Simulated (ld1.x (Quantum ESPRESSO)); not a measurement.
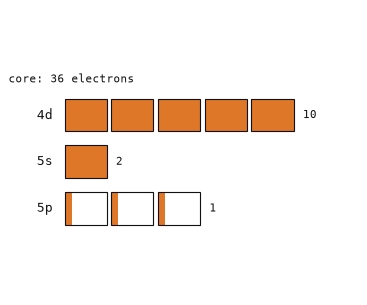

*The valence shells of the reference configuration: a box for each of the 2l + 1 orbitals, shaded by the share of the shell that is filled, with the electron count at the right. The shells are those of the unaltered input.*

Pseudopotential generation, with input and output: Sb

Antimony (Sb, Z = 51), core [Kr], reference valence 4d10 5s2 5p1 (an ion of charge +2), valence charge 15. (This line and the method describe the unaltered input from which the odd one was made.) Level asked for: TM potential, PBE, fully relativistic, made with ld1.x (Quantum ESPRESSO) 7.5.

**The input**
```
 &input
   title='Sb', zed=51., rel=2, dft='PBE', iswitch=3,
   config='[Kr] 4d10 4f-2 5s2 5p1', rel_dist='average',
   nld=7, rlderiv=2.65, eminld=-6.0, emaxld=5.0, deld=0.02
 /
 &inputp
   pseudotype=2, tm=.true., lloc=1,
   nlcc=.false.,
   file_pseudopw='Sb.UPF', file_wfcaegen='ae.wfc', file_wfcncgen='nc.wfc', file_beta='beta', file_chi='chi'
 /
4
7S  1  0   2.00   0.00  1.40  1.40  0.0
4D  3  2  10.00   0.00  1.45  1.45  0.0
4F  4  3  -2.00   0.40  2.45  2.45  0.0
5P  2  1   1.00   0.00  2.25  2.25  0.0
 &test
   configts(1)='4d10 5s2 5p1'
 /
```

Launched with:
```bash
ld1.x < Sb.in > Sb.out
```

**Output**
```
     Program LD1 v.7.5

 %%%%%%%%%%%%%%%%%%%%%%%%%%%%%%%%%%%%%%%%%%%%%%%%%%%%%%%%%%%%%%%%%%%%%%%%%%%%%%
     Error in routine ld1_setup (1):
     no all electron for this ps
 %%%%%%%%%%%%%%%%%%%%%%%%%%%%%%%%%%%%%%%%%%%%%%%%%%%%%%%%%%%%%%%%%%%%%%%%%%%%%%

     stopping ...
```

**Outcome**

- outcome: refused by the program
- hardware: 1 CPU thread, shared host

**Diagnosis**

The input is odd on purpose: label 5S replaced by a shell that config does not hold. The generator stopped with the message “ld1_setup: no all electron for this ps”.

The calculation behind this lasted 0.02 s of wall time on one thread (processor not recorded).
